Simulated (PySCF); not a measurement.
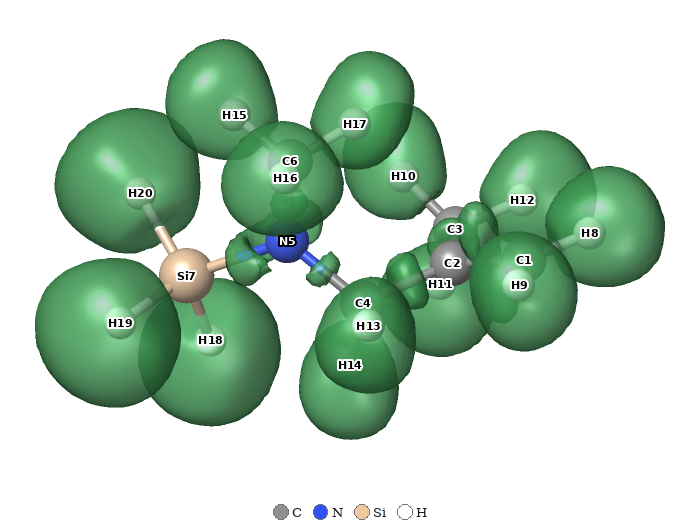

The picture shows: C5H13NSi (SMILES C=C(C)CN(C)[SiH3]). Isosurface of the ELF at 0.85 (green), seen from one side. Core shells and regions of very low density are left out.

Geometry: PBE0-D3(BJ)/def2-SVP.

These are results of PBE0/pcSseg-1, SCF density, gas phase, non-relativistic (PySCF), not measurements.

```xyz
20

C     2.1067    1.0572    0.4785
C     1.2388    0.0976    0.1413
C     1.4718   -0.8620   -0.9838
C    -0.0556   -0.0870    0.9007
N    -1.2220   -0.0597    0.0423
C    -1.4798    1.2177   -0.5786
Si   -2.4655   -1.2642    0.1611
H     3.0584    1.1806   -0.0464
H     1.8948    1.7482    1.3001
H     0.6504   -0.8020   -1.7154
H     1.4793   -1.9015   -0.6134
H     2.4228   -0.6691   -1.4987
H    -0.1212    0.6798    1.6990
H    -0.0201   -1.0673    1.4095
H    -2.3244    1.1421   -1.2802
H    -1.7230    2.0104    0.1578
H    -0.6015    1.5647   -1.1511
H    -1.8063   -2.5725    0.4556
H    -3.4945   -1.0279    1.2327
H    -3.1955   -1.3161   -1.1425
```

**Describe the localisation domains.**

The ELF exceeds this value in three regions between bonded C–C atoms (shared pairs), two regions between bonded C–N atoms (shared pairs), one region between bonded N–Si atoms (shared pairs) and 13 regions around hydrogen nuclei.

Values along some short contacts:
C–C (1.34 Å): the ELF peaks at about 0.90 between the atoms: a multiple bond. C–N (1.44 Å): the ELF peaks at about 0.95 between the atoms, as expected for a shared electron pair.

Time and hardware: the PBE0/pcSseg-1 NMR shielding run behind this (20 atoms in its input) needed 37 s on one thread of Arm Neoverse V1, with a peak memory of 0.98 GiB. The host was shared with other jobs, which can slow a run.
